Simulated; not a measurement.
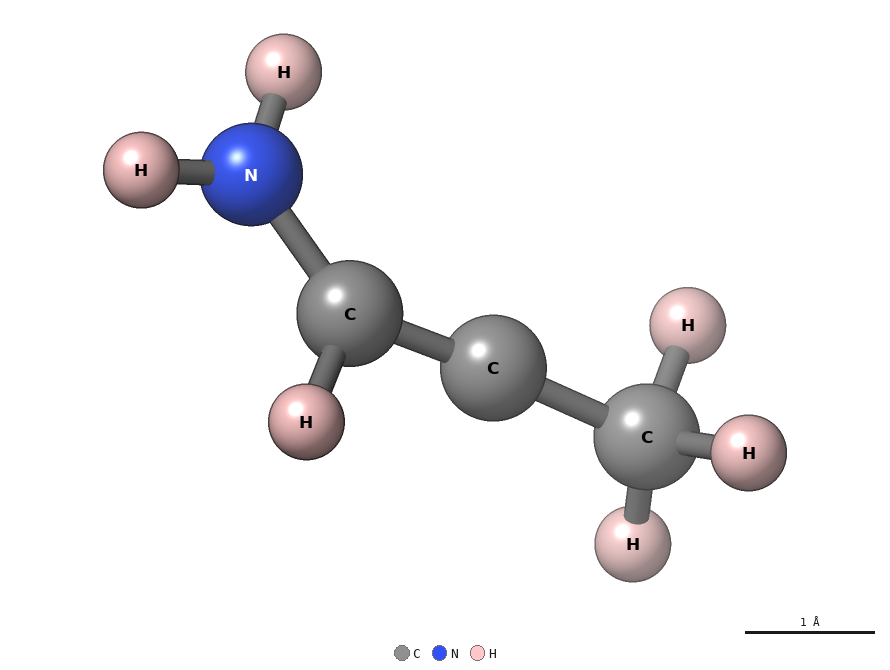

Atoms fade into the background with distance from the viewer. The species has charge +1 and is a spin singlet. The computed structure is the end point of a PBE0-D4/def2-TZVP optimisation. No frequency run is at hand to confirm it as a minimum. Masses are those of the most abundant isotopes; constants are for the rigid equilibrium geometry.

> Classify the rotor and give the rotational constants (GHz).

An asymmetric top (Cs): A = 49.7, B = 3.79, C = 3.61 GHz. Ray's parameter κ is −0.99, close to the prolate limit.

Run time: the PBE0-D4/def2-TZVP run behind this (10 atoms in its input) took 11 s of wall time on 2 threads of AMD EPYC 9R45. The host was shared with other jobs. The program was a development build.
